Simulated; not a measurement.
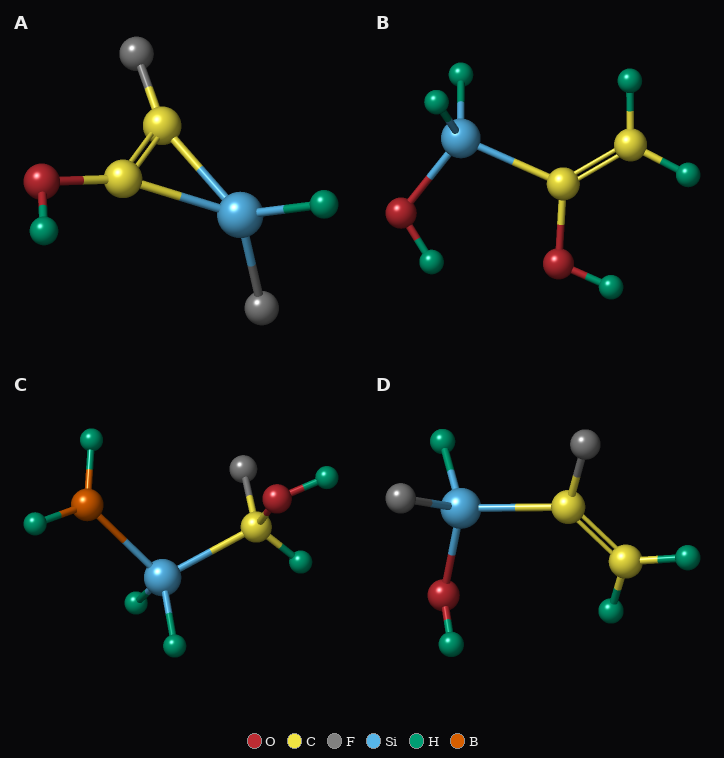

Source: calculation with the program.

Which panel belongs to which SMILES?
(1) OC1=C(F)[Si@@H]1F
(2) B[SiH2][C@H](O)F
(3) C=C(O)[SiH2]O
(4) C=C(F)[Si@@H](O)F

Answer. A is (1), B is (3), C is (2), D is (4).

Time and hardware: 4 timed runs behind this (inputs of 8 to 11 atoms) took 8 to 30 s of wall time each, on 4 threads of Arm Neoverse V1 or Arm Neoverse V2. The hosts were shared with other jobs. The program was a development build.
